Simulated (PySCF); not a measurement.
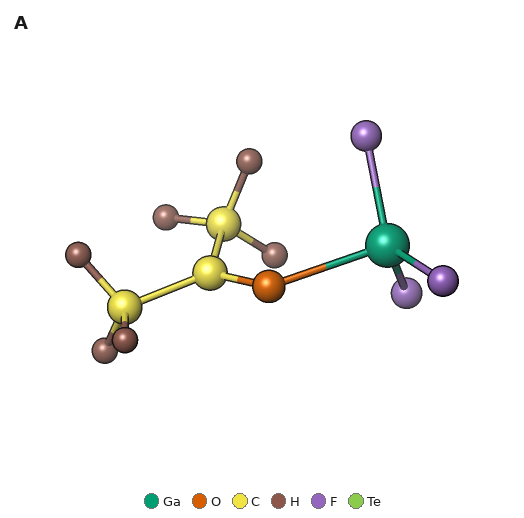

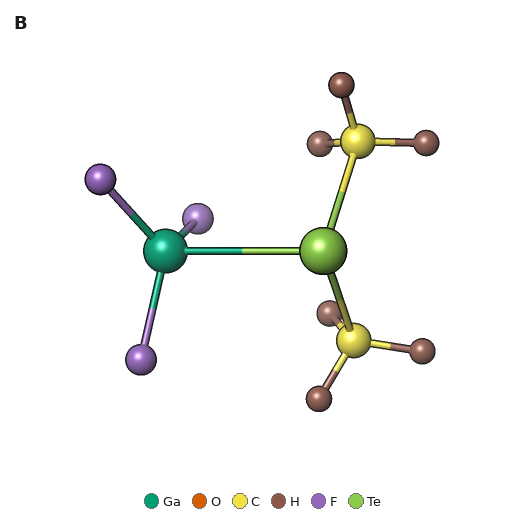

Two related species, optimised with PBE0-D3(BJ)/def2-SVP; properties computed with PySCF 2.14.0. Both: charge 0, singlet.

Identify both.

Answer. A is Ga(OCMe2)F3, B is Ga(TeMe2)F3.

Compare them. With PBE0/def2-SVPD: dipole moment (D), HOMO–LUMO gap (eV), HOMO energy (Kohn–Sham orbital) (eV), lowest vertical singlet excitation (eV), mean static polarisability (bohr³). With PBE0-D3(BJ)/def2-SVP: mean Ga–F length (Å).

```json
{"quantity": "dipole moment (D)", "A": "7.75", "B": "6.95"}
{"quantity": "HOMO–LUMO gap (eV)", "A": "7.28", "B": "6.53"}
{"quantity": "HOMO energy (Kohn–Sham orbital) (eV)", "A": "−9.83", "B": "−8.20"}
{"quantity": "lowest vertical singlet excitation (eV)", "A": "5.14", "B": "5.14"}
{"quantity": "mean static polarisability (bohr³)", "A": "63.6", "B": "89.3"}
{"quantity": "mean Ga–F length (Å)", "A": "1.755", "B": "1.763"}
```

Each is one conformer, and no frequency run is at hand to confirm it as a minimum.

Timing: 4 timed runs behind this (inputs of 13 to 14 atoms) took 2.1 to 9.2 min of wall time each, on one thread of Arm Neoverse V1 or Intel Xeon at 2.5 GHz. The hosts were shared, so the times are rough.
